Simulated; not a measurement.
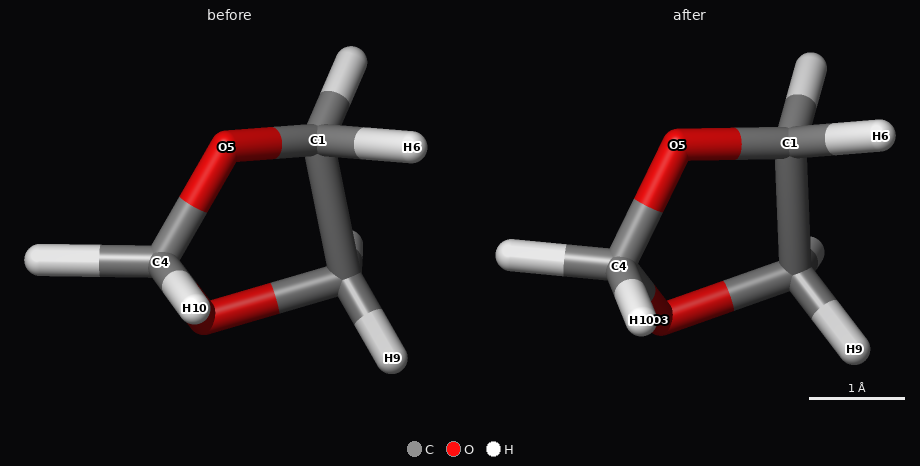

The structure of C$_{3}$H$_{6}$O$_{2}$ before (left) and after (right) a relaxation, at one scale.

Style: stick. Shown at a tilt.

The calculation used an electronic-structure code, RKS PBE0-d3bjatm/cc-pVTZ-DK.

Input file:
```yaml
crystal:
  periodic: [false, false, false]
  atoms:
    - {symbol: C, position_ang: [-0.133630, 1.001214, -0.396136]}
    - {symbol: C, position_ang: [0.104441, -0.452688, -1.087721]}
    - {symbol: O, position_ang: [-0.414191, -1.216166, 0.165852]}
    - {symbol: C, position_ang: [-0.051005, -0.442553, 1.225221]}
    - {symbol: O, position_ang: [-0.037726, 0.909350, 0.821895]}
    - {symbol: H, position_ang: [1.069638, 1.460766, -0.683173]}
    - {symbol: H, position_ang: [-0.695196, 1.668519, -0.973795]}
    - {symbol: H, position_ang: [-0.862460, -0.483577, -1.743544]}
    - {symbol: H, position_ang: [0.904716, -1.012885, -1.354943]}
    - {symbol: H, position_ang: [1.134109, -0.467197, 1.542605]}
    - {symbol: H, position_ang: [-0.796257, -0.795615, 2.188581]}
basis:
  gaussian: {orbitals: cc-pVTZ-DK}
hamiltonian: {xc: {name: PBE0}, dispersion: d3bjatm}
relax: {f_tol: 0.0001, max_steps: 2}
```

Run as
```bash
dft run in.yaml --threads 4 --pin off --events-out ev --progress --plain --max-ram 10444MiB
```

Question: What changed between the two?

Answer: The relaxation stopped without meeting its thresholds, so the last structure isn't shown to be converged. The input was poor on purpose: steps. H10 moves most after the best rigid fit: 0.20 Å. Largest moves by element: H 0.20 Å, C 0.18 Å, O 0.09 Å. Some distances before and after: C4–H11 1.268 → 1.141 Å, C1–O5 1.225 → 1.335 Å, C1–H6 1.320 → 1.210 Å, C4–H10 1.227 → 1.154 Å. Among the angles between lasting bonds that change: C1–C2–H9 136.2° → 119.3°, C2–C1–H6 94.9° → 111.0°, O5–C1–H6 99.8° → 113.3°. Over 1 geometry step the energy falls by 289.8 kJ/mol. The largest force component goes from 9.5 to 4.1 eV/Å. Cost: 6 s on 4 threads of Arm Neoverse V2 (shared host).
